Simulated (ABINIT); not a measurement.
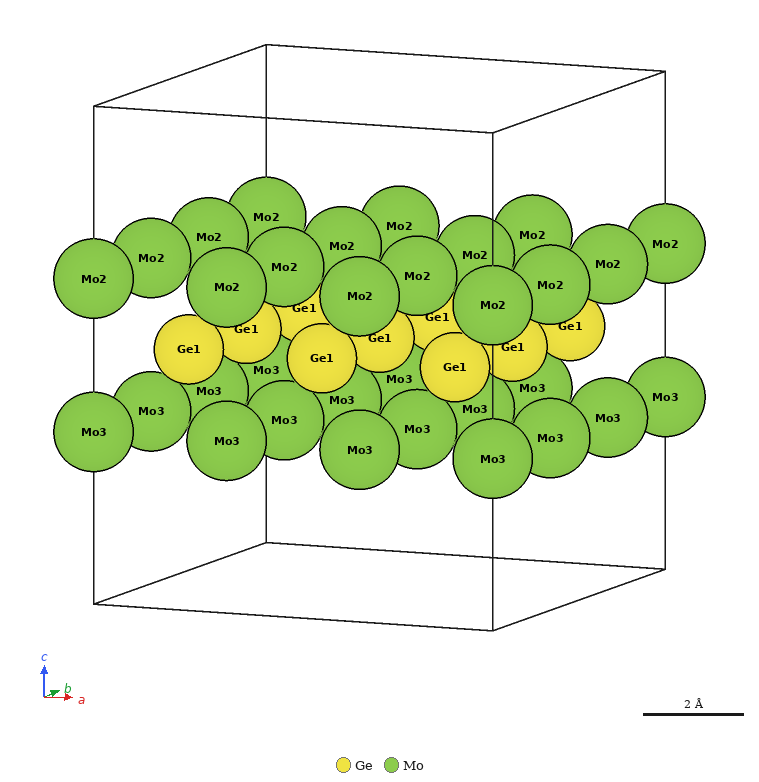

Fig. 1: The structure (spheres-only view of the 3 × 3 repeat of the cell, with the vacuum cut short, seen slightly off an axis; atoms are numbered from 1 in the order of the input).

**GeMo₂: workfunction calculation**

System: GeMo₂ (3 atoms in the cell).
Method: Kohn-Sham DFT of a periodic cell, PBE, JTH PAW PBE v2.0, no spin polarisation (ABINIT 10.8.3).

### Input
```
pp_dirpath "./"
pseudos "Ge.GGA_PBE-JTH.xml, Mo.GGA_PBE-JTH.xml"

acell 3*1.0 Angstrom
rprim
     2.9101100000     0.0000000000     0.0000000000
     0.0000000000     2.9101100000     0.0000000000
     0.0000000000     0.0000000000    29.7022400000
ntypat 2
znucl 32 42
natom 3
typat 1 2 2
xred
     0.5000000000     0.5000000000     0.2861700000
     0.0000000000     0.0000000000     0.3386400000
     0.0000000000     0.0000000000     0.2337100000
chkprim 0
chksymtnons 0
tolsym 1.0e-6

ecut 598.650497 eV
pawecutdg 44.0

kptopt 1
ngkpt 9 9 1
nshiftk 1
shiftk 0.0 0.0 0.0

ixc 11

nband 26
occopt 3
tsmear 0.05 eV

nstep 120
tolvrs 1.0e-9

iomode 3
prtwf 0
prteig 0
prtebands 0
enunit 1
prtden 1
prtvha 1
prtvclmb 1
prtpot 1
```

Machine: 4 threads of Arm Neoverse V2, 24 GiB of memory available, shared host.

Launch command:
```bash
mpirun --bind-to none -np 4 abinit run.abi > log 2>&1
```

### The program's output
```
.Version 10.8.3 of ABINIT
 Symmetries : space group P4 m m (# 99); Bravais tP (primitive tetrag.)
================================================================================
 Values of the parameters that define the memory need of the present run
     intxc =       0    ionmov =       0      iscf =      17    lmnmax =      18
     lnmax =       6     mgfft =     240  mpssoang =       3    mqgrid =   16761
     natom =       3  nloc_mem =       2    nspden =       1   nspinor =       1
    nsppol =       1      nsym =       8    n1xccc =       1    ntypat =       2
    occopt =       3   xclevel =       2
       mpw =        8418          nfft =      138240          nkpt =          15
Pmy_natom=         1
 PAW method is used; the additional fine FFT grid is defined by:
   mgfftf=       360    nfftf =    466560
================================================================================
================================================================================

--------------------------------------------------------------------------------
------------- Echo of variables that govern the present computation ------------
--------------------------------------------------------------------------------
 -outvars: echo values of preprocessed input variables --------
            acell      1.8897261259E+00  1.8897261259E+00  1.8897261259E+00 Bohr
              amu      7.26100000E+01  9.59400000E+01
          chkprim           0
      chksymtnons           0
             ecut      2.20000000E+01 Hartree
           enunit           1
              ixc          11
         kptrlatt        9    0    0      0    9    0      0    0    1
          kptrlen      4.94937981E+01
            natom           3
            nband          26
            ngfft          24      24     240
          ngfftdg          36      36     360
             nkpt          15
            nstep         120
             nsym           8
           ntypat           2
           occopt           3
        pawecutdg      4.40000000E+01 Hartree
         pawxcdev           0
        prtebands           0
           prteig           0
           prtpot           1
         prtvclmb           1
           prtvha           1
            prtwf           0
            rprim      2.9101100000E+00  0.0000000000E+00  0.0000000000E+00
                       0.0000000000E+00  2.9101100000E+00  0.0000000000E+00
                       0.0000000000E+00  0.0000000000E+00  2.9702240000E+01
          spgroup          99
           tolsym      1.00000000E-06
           tolvrs      1.00000000E-09
           tsmear      1.83746611E-03 Hartree
            typat      1  2  2
           useylm           1
           xangst      1.4550550000E+00  1.4550550000E+00  8.4998900208E+00
                       0.0000000000E+00  0.0000000000E+00  1.0058366554E+01
                       0.0000000000E+00  0.0000000000E+00  6.9417105104E+00
            xcart      2.7496554481E+00  2.7496554481E+00  1.6062464240E+01
                       0.0000000000E+00  0.0000000000E+00  1.9007558060E+01
                       0.0000000000E+00  0.0000000000E+00  1.3117931710E+01
             xred      5.0000000000E-01  5.0000000000E-01  2.8617000000E-01
                       0.0000000000E+00  0.0000000000E+00  3.3864000000E-01
                       0.0000000000E+00  0.0000000000E+00  2.3371000000E-01
            znucl       32.00000   42.00000

================================================================================

 chkinp: Checking input parameters for consistency.

================================================================================
== DATASET  1 ==================================================================

--- !DatasetInfo
iteration_state: {dtset: 1, }
dimensions: {natom: 3, nkpt: 15, mband: 26, nsppol: 1, nspinor: 1, nspden: 1, mpw: 8418, }
cutoff_energies: {ecut:  22.0, pawecutdg:  44.0, }
electrons: {nelect:   4.20000000E+01, charge:   0.00000000E+00, occopt:   3.00000000E+00, tsmear:   1.83746611E-03, }
meta: {optdriver: 0, ionmov: 0, optcell: 0, iscf: 17, paral_kgb: 0, }
...

 Exchange-correlation functional for the present dataset will be:
  GGA: Perdew-Burke-Ernzerhof functional - ixc=11
  J.P.Perdew, K.Burke, M.Ernzerhof, PRL 77, 3865 (1996)

 Real(R)+Recip(G) space primitive vectors, cartesian coordinates (Bohr,Bohr^-1):
 R(1)=  5.4993109  0.0000000  0.0000000  G(1)=  0.1818410  0.0000000  0.0000000
 R(2)=  0.0000000  5.4993109  0.0000000  G(2)=  0.0000000  0.1818410  0.0000000
 R(3)=  0.0000000  0.0000000 56.1290989  G(3)=  0.0000000  0.0000000  0.0178161
 Unit cell volume ucvol=  1.6974798E+03 bohr^3
 Angles (23,13,12)=  9.00000000E+01  9.00000000E+01  9.00000000E+01 degrees

 Coarse grid specifications (used for wave-functions):

 getcut: wavevector=  0.0000  0.0000  0.0000  ngfft=  24  24 240
         ecut(hartree)=     22.000   => boxcut(ratio)=   2.02510

 Fine grid specifications (used for densities):

 getcut: wavevector=  0.0000  0.0000  0.0000  ngfft=  36  36 360
         ecut(hartree)=     44.000   => boxcut(ratio)=   2.14794

--- Pseudopotential description ------------------------------------------------
- pspini: atom type   1  psp file is ./Ge.GGA_PBE-JTH.xml
 Pseudopotential format is: paw10
 basis_size (lnmax)=  6 (lmn_size= 18), orbitals=   0   0   1   1   2   2
 Spheres core radius: rc_sph= 2.30476891
 Shapefunction is SIN type: shapef(r)=[sin(pi*r/rshp)/(pi*r/rshp)]**2
 Radius for shape functions =  1.99988291
 Compensation charge density is not taken into account in XC energy/potential

- pspini: atom type   2  psp file is ./Mo.GGA_PBE-JTH.xml
 Pseudopotential format is: paw10
 basis_size (lnmax)=  6 (lmn_size= 18), orbitals=   0   0   1   1   2   2
 Spheres core radius: rc_sph= 2.20740211
 Shapefunction is SIN type: shapef(r)=[sin(pi*r/rshp)/(pi*r/rshp)]**2
 Radius for shape functions =  1.91008465
 Compensation charge density is not taken into account in XC energy/potential

   3.17845083E+03                                ecore*ucvol(ha*bohr**3)
--------------------------------------------------------------------------------

================================================================================

--- !BeginCycle
iteration_state: {dtset: 1, }
solver: {iscf: 17, nstep: 120, nline: 4, wfoptalg: 10, }
tolerances: {tolvrs: 1.00E-09, }
...

     iter   Etot(hartree)      deltaE(h)  residm     nres2
 ETOT  1  -231.97766568720    -2.320E+02 2.765E+00 2.039E+01
 ETOT  2  -233.14661702458    -1.169E+00 8.416E-02 3.059E+00
 ETOT  3  -233.13548623147     1.113E-02 6.967E-02 1.269E+00
 ETOT  4  -233.13801574079    -2.530E-03 1.888E-02 3.482E+00
 ETOT  5  -233.13211178382     5.904E-03 2.183E-03 1.308E-01
 ETOT  6  -233.13148445560     6.273E-04 2.232E-03 3.455E-02
 ETOT  7  -233.13115404314     3.304E-04 2.555E-03 1.895E-02
 ETOT  8  -233.13082124634     3.328E-04 8.266E-04 8.190E-03
 ETOT  9  -233.13072543261     9.581E-05 4.399E-04 6.231E-03
 ETOT 10  -233.13060516790     1.203E-04 3.000E-04 4.099E-03
[... 52 further cycles ...]
 ETOT 63  -233.13015988772    -2.217E-08 6.606E-09 3.457E-08
 ETOT 64  -233.13015991335    -2.563E-08 3.275E-09 4.360E-08
 ETOT 65  -233.13016000785    -9.450E-08 4.515E-09 4.996E-08
 ETOT 66  -233.13016001605    -8.208E-09 3.214E-09 3.749E-08
 ETOT 67  -233.13016000578     1.027E-08 2.032E-09 2.219E-08
 ETOT 68  -233.13015999714     8.641E-09 1.565E-09 1.598E-08
 ETOT 69  -233.13015998590     1.123E-08 3.988E-10 7.673E-09
 ETOT 70  -233.13015998200     3.902E-09 3.756E-10 3.131E-09
 ETOT 71  -233.13015998014     1.862E-09 1.733E-10 2.822E-09
 ETOT 72  -233.13015998941    -9.273E-09 1.117E-10 4.781E-10

 At SCF step   72       nres2   =  4.78E-10 < tolvrs=  1.00E-09 =>converged.

 Cartesian components of stress tensor (hartree/bohr^3)
  sigma(1 1)= -3.28653249E-06  sigma(3 2)=  0.00000000E+00
  sigma(2 2)= -3.28653249E-06  sigma(3 1)=  0.00000000E+00
  sigma(3 3)= -7.68002204E-08  sigma(2 1)=  0.00000000E+00

--- !ResultsGS
iteration_state: {dtset: 1, }
comment   : Summary of ground state results
lattice_vectors:
- [  5.4993109,   0.0000000,   0.0000000, ]
- [  0.0000000,   5.4993109,   0.0000000, ]
- [  0.0000000,   0.0000000,  56.1290989, ]
lattice_lengths: [   5.49931,    5.49931,   56.12910, ]
lattice_angles: [ 90.000,  90.000,  90.000, ] # degrees, (23, 13, 12)
lattice_volume:   1.6974798E+03
convergence: {deltae: -9.273E-09, res2:  4.781E-10, residm:  1.117E-10, diffor: null, }
etotal    :  -2.33130160E+02
entropy   :   0.00000000E+00
fermie    :  -4.08655662E-02
cartesian_stress_tensor: # hartree/bohr^3
- [ -3.28653249E-06,   0.00000000E+00,   0.00000000E+00, ]
- [  0.00000000E+00,  -3.28653249E-06,   0.00000000E+00, ]
- [  0.00000000E+00,   0.00000000E+00,  -7.68002204E-08, ]
pressure_GPa:   6.5215E-02
xred      :
- [  5.0000E-01,   5.0000E-01,   2.8617E-01, Ge]
- [  0.0000E+00,   0.0000E+00,   3.3864E-01, Mo]
- [  0.0000E+00,   0.0000E+00,   2.3371E-01, Mo]
cartesian_forces: # hartree/bohr
- [ -0.00000000E+00,  -0.00000000E+00,   4.20447317E-05, ]
- [ -0.00000000E+00,  -0.00000000E+00,   6.18791054E-05, ]
- [ -0.00000000E+00,  -0.00000000E+00,  -1.03923837E-04, ]
force_length_stats: {min:   4.20447317E-05, max:   1.03923837E-04, mean:   6.92825580E-05, }
...

 Integrated electronic density in atomic spheres:
 ------------------------------------------------
 Atom  Sphere_radius  Integrated_density
    1        2.30477         12.65227734
    2        2.20740         11.29495045
    3        2.20740         11.29881730

================================================================================

 ----iterations are completed or convergence reached----

 Mean square residual over all n,k,spin=   15.532E-13; max=  11.165E-11
 reduced coordinates (array xred) for    3 atoms
       0.500000000000      0.500000000000      0.286170000000
       0.000000000000      0.000000000000      0.338640000000
       0.000000000000      0.000000000000      0.233710000000
 rms dE/dt=  2.5493E-03; max dE/dt=  4.3238E-03; dE/dt below (all hartree)
    1       0.000000000000      0.000000000000     -0.003869286657
    2       0.000000000000      0.000000000000     -0.004982572184
    3       0.000000000000      0.000000000000      0.004323797576

 cartesian coordinates (angstrom) at end:
    1      1.45505500000000     1.45505500000000     8.49989002080000
    2      0.00000000000000     0.00000000000000    10.05836655360000
    3      0.00000000000000     0.00000000000000     6.94171051040000

 cartesian forces (hartree/bohr) at end:
    1     -0.00000000000000    -0.00000000000000     0.00004204473166
    2     -0.00000000000000    -0.00000000000000     0.00006187910541
    3     -0.00000000000000    -0.00000000000000    -0.00010392383706
 frms,max,avg= 4.2683521E-05 1.0392384E-04   0.000E+00  0.000E+00  2.689E-05 h/b

 cartesian forces (eV/Angstrom) at end:
    1     -0.00000000000000    -0.00000000000000     0.00216202702966
    2     -0.00000000000000    -0.00000000000000     0.00318195153591
    3     -0.00000000000000    -0.00000000000000    -0.00534397856556
 frms,max,avg= 2.1948749E-03 5.3439786E-03   0.000E+00  0.000E+00  1.383E-03 e/A
 length scales=  1.889726125908  1.889726125908  1.889726125908 bohr
              =  1.000000000000  1.000000000000  1.000000000000 angstroms
 Fermi (or HOMO) energy (eV) =  -1.11201   Average Vxc (eV)=  -2.92908
 Eigenvalues (   eV  ) for nkpt=  15  k points:
 kpt#   1, nband= 26, wtk=  0.01235, kpt=  0.0000  0.0000  0.0000 (reduced coord)
 -62.18123  -62.16777  -36.42901  -36.24973  -35.99154  -35.99154  -35.97999  -35.97999
 -25.81852  -25.69654  -25.68804  -25.67187  -25.67187  -13.12382   -7.27880   -4.45767
  -4.39515   -4.05456   -1.93044   -1.93044   -1.79393   -1.53776    0.03239    0.03239
   0.83882    0.90593
 prteigrs : prtvol=0 or 1, do not print more k-points.

--- !EnergyTerms
iteration_state     : {dtset: 1, }
comment             : Components of total free energy in Hartree
kinetic             :  2.61416561283051E+01
hartree             :  1.24100999491010E+03
xc                  : -9.98868793413190E+00
Ewald energy        :  1.05588879747861E+03
psp_core            :  1.87245281358217E+00
local_psp           : -2.56271678991964E+03
PAW spherical_terms :  1.46636831361705E+01
internal            : -2.33128893387000E+02
'-kT*entropy'       : -1.28051286981081E-03
total_energy        : -2.33130173899870E+02
total_energy_eV     : -6.34379520758207E+03
...

--- !EnergyTermsDC
iteration_state     : {dtset: 1, }
comment             : '"Double-counting" decomposition of free energy'
band_energy         : -3.72242160084208E+01
Ewald energy        :  1.05588879747861E+03
psp_core            :  1.87245281358217E+00
xc_dc               : -1.23807557832961E+03
PAW spherical_terms : -1.55903354307142E+01
internal            : -2.33128879476544E+02
'-kT*entropy'       : -1.28051286981081E-03
total_energy_dc     : -2.33130159989414E+02
total_energy_dc_eV  : -6.34379482905929E+03
...

--- !EnergyTermsWithPAWCore
iteration_state     : {dtset: 1, }
comment             : 'Components of total free energy, including PAW core contributions'
Total energy        : -1.01968984429602E+04
Total energy DC     : -1.01968984290497E+04
Total energy (eV)   : -2.77471742042431E+05
Total energy DC (eV): -2.77471741663909E+05
...

 Cartesian components of stress tensor (hartree/bohr^3)
  sigma(1 1)= -3.28653249E-06  sigma(3 2)=  0.00000000E+00
  sigma(2 2)= -3.28653249E-06  sigma(3 1)=  0.00000000E+00
  sigma(3 3)= -7.68002204E-08  sigma(2 1)=  0.00000000E+00

-Cartesian components of stress tensor (GPa)         [Pressure=  6.5215E-02 GPa]
- sigma(1 1)= -9.66931240E-02  sigma(3 2)=  0.00000000E+00
- sigma(2 2)= -9.66931240E-02  sigma(3 1)=  0.00000000E+00
- sigma(3 3)= -2.25954049E-03  sigma(2 1)=  0.00000000E+00

== END DATASET(S) ==============================================================
================================================================================

 -outvars: echo values of variables after computation  --------
            acell      1.8897261259E+00  1.8897261259E+00  1.8897261259E+00 Bohr
           etotal     -2.3313015999E+02
            fcart     -0.0000000000E+00 -0.0000000000E+00  4.2044731655E-05
                      -0.0000000000E+00 -0.0000000000E+00  6.1879105410E-05
                      -0.0000000000E+00 -0.0000000000E+00 -1.0392383706E-04
            rprim      2.9101100000E+00  0.0000000000E+00  0.0000000000E+00
                       0.0000000000E+00  2.9101100000E+00  0.0000000000E+00
                       0.0000000000E+00  0.0000000000E+00  2.9702240000E+01
           strten     -3.2865324857E-06 -3.2865324857E-06 -7.6800220369E-08
                       0.0000000000E+00  0.0000000000E+00  0.0000000000E+00
           xangst      1.4550550000E+00  1.4550550000E+00  8.4998900208E+00
                       0.0000000000E+00  0.0000000000E+00  1.0058366554E+01
                       0.0000000000E+00  0.0000000000E+00  6.9417105104E+00
             xred      5.0000000000E-01  5.0000000000E-01  2.8617000000E-01
                       0.0000000000E+00  0.0000000000E+00  3.3864000000E-01
                       0.0000000000E+00  0.0000000000E+00  2.3371000000E-01
 Calculation completed.
```

### Key numbers

| quantity | value |
| --- | --- |
| outcome | converged |
| electrons treated | 42 |
| free energy | −6343.7948 eV |
| work function | 4.43 eV |
| Fermi energy of the self-consistent step | −1.112 eV |
| gap on the k-point mesh | none (metallic) |
| largest force (length of the vector) | 0.005 eV/Å |
| wall time | 2.9 min (CPU time 12 min) |
| peak memory | 0.92 GiB |
